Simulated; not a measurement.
**CH2NO (SMILES C=N[O]): UB3LYP/STO-3G**

What is the energy change on altering one bond length of CH2NO at UB3LYP/STO-3G? 

The results are computed with an electronic-structure code.

58 further runs of the same task are left out: 58 set aside as unsound or not needed.

**1. Starting point**

CH2NO: 5 atoms, total charge 0, spin state doublet. As SMILES, `C=N[O]`. The coordinates come from a GFN2-xTB relaxation.

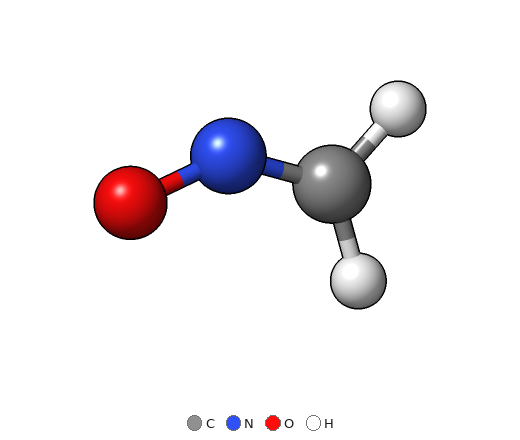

The structure, seen from a chosen angle (carbon grey, nitrogen blue, oxygen red, hydrogen white).

**2. A single-point energy at UB3LYP/STO-3G**

Input file in.yaml:

```yaml
crystal:
  periodic: [false, false, false]
  atoms:
    - {symbol: C, position_ang: [-0.360350, 0.293030, -0.157290]}
    - {symbol: N, position_ang: [0.651970, -0.149800, 0.425370]}
    - {symbol: O, position_ang: [1.319840, -1.154690, 0.548480]}
    - {symbol: H, position_ang: [-0.973290, -0.307680, -0.826120]}
    - {symbol: H, position_ang: [-0.638170, 1.319140, 0.009570]}
basis:
  gaussian:
    orbitals: STO-3G
hamiltonian:
  xc: {name: B3LYP}
accuracy: high
magnetization:
  spin_polarized: true
  initial_magnetization: 1
```

The run is started by

```sh
$ dft run in.yaml --threads 1 --pin off --max-ram 2610MiB --events-out events.jsonl --progress --plain --runs-dir runs
```

Output:

```text
Warning: RAYON_NUM_THREADS=1 ignored (pool sized by the plan → 1); use --threads N
Functional definition: B3LYP
  name "B3LYP"
  parameter a0 = 0.2
  parameter ax = 0.72
  parameter ac = 0.81
  exchange = (1 - a0 - ax)*slater_x + ax*b88_x + a0*exact_x
  correlation = (1 - ac)*vwn_rpa_c + ac*lyp_c
296 factors; integrals over basis functions are off by at most 2.3e-8 eV
mean field evaluation 1: about -4541.3525 eV, gradient 9.6e0 eV
mean field evaluation 2: about -4540.3030 eV, gradient 1.8e1 eV
mean field evaluation 4: about -4541.8799 eV, gradient 1.7e0 eV
mean field evaluation 8: about -4541.8703 eV, gradient 7.9e-2 eV
mean field evaluation 16: about -4541.8706 eV, gradient 9.1e-6 eV
mean field -4541.87061949 eV, -166.9106666757 hartree, gradient 9.0e-8 eV, S^2 0.757046; 0 other end points of the search recorded, 0 dependent functions left out
reference -4541.87064227 eV, -166.9106675128 hartree; 12, 11 occupied and 5, 6 virtual orbitals, 296 factors
Total energy: -4541.87064227 eV, -166.9106675128 hartree
```

It took 1.4 s on 1 thread of Arm Neoverse V2, shared host; peak memory 0.12 GiB.

**3. The distorted shape at the same level**

Input file input.yaml:

```yaml
crystal:
  periodic: [false, false, false]
  atoms:
    - {symbol: C, position_ang: [-0.290892, 0.036491, -0.199007]}
    - {symbol: "N", position_ang: [0.721428, -0.406339, 0.383653]}
    - {symbol: O, position_ang: [1.389298, -1.411229, 0.506763]}
    - {symbol: H, position_ang: [-0.903832, -0.564219, -0.867837]}
    - {symbol: H, position_ang: [-0.638170, 1.319140, 0.009570]}
basis:
  gaussian: {orbitals: STO-3G}
magnetization: {spin_polarized: true, initial_magnetization: 1}
hamiltonian: {xc: {name: B3LYP}}
accuracy: high
```

The run is started by

```sh
$ dft run input.yaml --threads 1 --pin off --max-ram 2610MiB --events-out events.jsonl --progress --plain --runs-dir runs
```

Output (excerpt; [...] marks lines left out):

```text
Warning: RAYON_NUM_THREADS=1 ignored (pool sized by the plan → 1); use --threads N
[... 7 set-up lines as earlier in the session ...]
295 factors; integrals over basis functions are off by at most 3.4e-9 eV
mean field evaluation 1: about -4540.5228 eV, gradient 9.6e0 eV
mean field evaluation 2: about -4539.1460 eV, gradient 1.9e1 eV
mean field evaluation 4: about -4541.0738 eV, gradient 1.8e0 eV
mean field evaluation 8: about -4541.0497 eV, gradient 9.4e-2 eV
mean field evaluation 16: about -4541.0501 eV, gradient 1.9e-5 eV
mean field -4541.05014748 eV, -166.8805148856 hartree, gradient 4.1e-8 eV, S^2 0.757410; 0 other end points of the search recorded, 0 dependent functions left out
reference -4541.05017068 eV, -166.8805157381 hartree; 12, 11 occupied and 5, 6 virtual orbitals, 295 factors
Total energy: -4541.05017068 eV, -166.8805157381 hartree
```

It took 1.4 s on 1 thread of Arm Neoverse V2, shared host; peak memory 0.12 GiB.

**4. What came out**

Level: UB3LYP/STO-3G.

| quantity | value |
| --- | --- |
| first shape: total energy | -166.91067 Eh |
| first shape: ⟨S²⟩ | 0.757 |
| distorted shape: total energy | -166.88052 Eh |
| distorted shape: ⟨S²⟩ | 0.757 |
| energy change with the C1–H5 bond stretched from 1.076 to 1.345 Å | 0.820 eV |

With the C1–H5 bond stretched from 1.076 to 1.345 Å the energy rises by 0.82 eV (18.9 kcal/mol). The first shape isn't relaxed at this level, so the change isn't measured from a minimum. The minimal basis adds a large error of its own.
